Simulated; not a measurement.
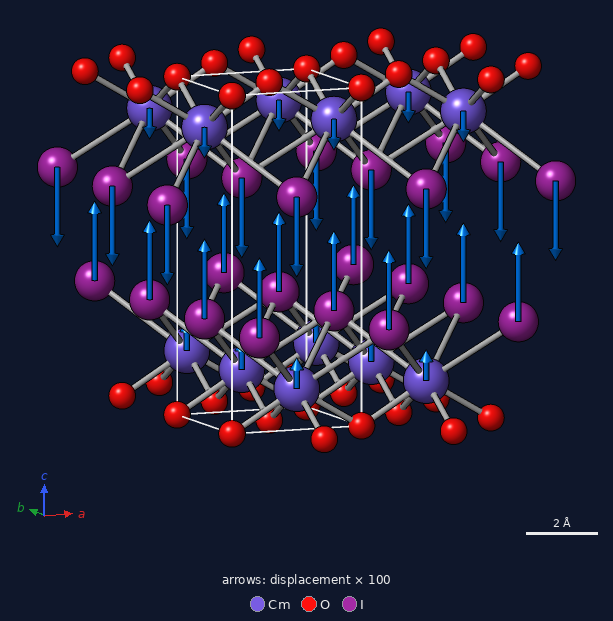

A relaxation of a crystal of CmIO (built on the PbFCl type) (coarse preliminary run). The starting structure is drawn; blue arrows show the displacements (the part carried along by the change of the cell is left out), magnified 100 times.

A ball-and-stick model of the cell of the calculation, repeated 2 × 2 × 1 with one cell outlined, seen slightly off an axis.

Case: volume 25.236 Å^3/atom.

Theory: DFT PBEsol, scalar-relativistic, plane waves, PAW. (plane-wave cutoff 420 eV; k-point mesh 4 × 4 × 4; occupations gaussian; smearing width 0.05 eV; collinear spin; cell relaxed at fixed volume; force threshold 0.01 eV/Å; at most 40 steps)

Describe the change and its energy.

The largest moves relative to the cell, 0.023 Å, are those of I atoms. By element the largest moves are I 0.023 Å, Cm 0.009 Å. O stays in place. The drawn cell changes at constant volume: a = b 3.964 → 3.973 Å (+0.2 %), c 9.636 → 9.593 Å (−0.5 %). Among the contacts that change: Cm–I 3.350 → 3.358 Å, Cm–O 2.302 → 2.307 Å. The space group stays P4/nmm (No. 129). The energy falls by 0.3 meV per atom in 2 accepted moves (3 points after the start). The largest force component goes from 0.11 to 0.0046 eV/Å. The pressure goes from 0.27 to −0.30 GPa. At 1 point the geometry stayed and the basis and grid were re-selected for the new cell (energy shift of less than 0.05 meV per atom at most each time). The run may lie on a higher electronic state than the lowest, so the end point isn't shown to be the ground-state structure.

Cost: the PBEsol fixed-volume relaxation behind this (6 atoms in its input) needed 44 s (wall time) on 4 threads (processor not recorded). The program was a development build.
